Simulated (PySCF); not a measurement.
**C$_{6}$H$_{8}$OP (SMILES COc1c[p-]c(C)c1) (charge −1): density, localisation and related maps**

The calculation's input:

```
{"job": {"kind": "nmr", "xc": "PBE0", "basis": "pcSseg-1"}, "charge": -1, "multiplicity": 1}
C     -3.014310     0.196554     0.127332
O     -1.827617     0.550248     0.756581
C     -0.655679     0.086376     0.126321
C     -0.570390    -0.659360    -1.023190
P      1.089496    -1.018003    -1.454406
C      1.644051    -0.132755    -0.042200
C      3.085502     0.044284     0.340195
C      0.593716     0.387552     0.686130
H     -3.139550    -0.894467     0.070853
H     -3.826734     0.619217     0.724870
H     -3.073067     0.598734    -0.894462
H     -1.396423    -1.009063    -1.624953
H      3.571506    -0.919131     0.509297
H      3.158950     0.632919     1.257318
H      3.644094     0.558688    -0.444940
H      0.708857     0.967153     1.591939
```

Command:

```sh
OMP_NUM_THREADS=1 python probes_run.py task.json out
```

Geometry: GFN2-xTB.

These are results of PBE0/pcSseg-1, SCF density, gas phase, non-relativistic in PySCF 2.14.0, not measurements.

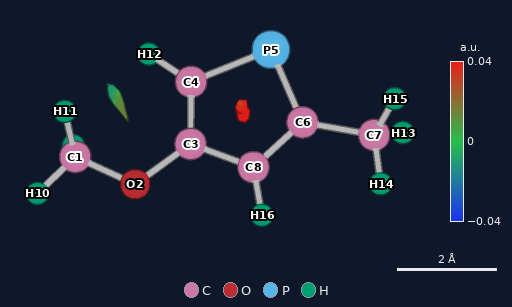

Figure 1. Non-covalent interaction (NCI) plot: the surface where the reduced density gradient is 0.4, for densities under 0.05 a.u., coloured by sign(λ₂)ρ; seen at a tilt.

Question: What holds or crowds the atoms apart from the covalent bonds?

Answer:
- Between C1 and H11 on one side and C4 and H12 on the other: a weak contact, attractive (blue-green) on one side and crowded (olive to red) on the other
- Inside the ring or cage of C3, C4, P5, C6 and C8: steric crowding (red)

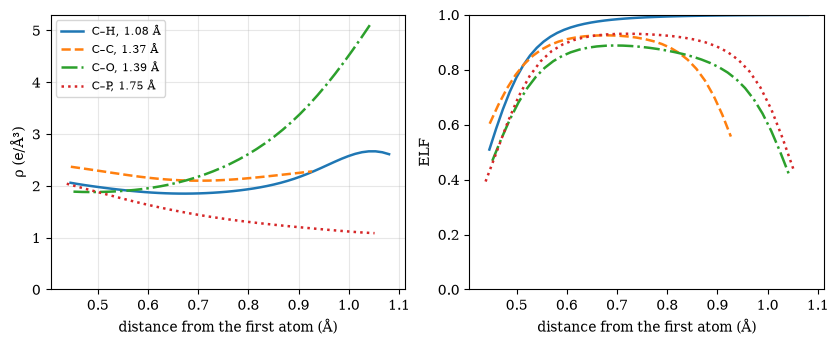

Figure 2. Electron density and ELF along straight lines between neighbouring atoms. The curves leave out the atomic cores.

Question: What kind of bonding do the profiles show?

Answer: C–H (1.08 Å): ρ at the midpoint is about 1.9 e/Å³; the ELF climbs to about 1 towards the hydrogen, as it does in any bond to H; an ordinary covalent bond to hydrogen.
C–C (1.37 Å): ρ is about 2.1 e/Å³ halfway; the ELF peaks at about 0.95 between the atoms: a covalent bond.
C–O (1.39 Å): ρ at the midpoint is about 2.2 e/Å³, with its minimum of 1.9 e/Å³ about 0.5 Å from C; the ELF peaks at about 0.90 between the atoms; a polar covalent bond.
C–P (1.75 Å): the density is about 1.2 e/Å³ at the midpoint; the ELF peaks at about 0.95 between the atoms; localised, covalent bonding.

Run time: the PBE0/pcSseg-1 NMR shielding run behind this (16 atoms in its input) needed 30 s (wall time) on one thread of Arm Neoverse V2, with a peak memory of 0.83 GiB. The host was shared with other jobs.
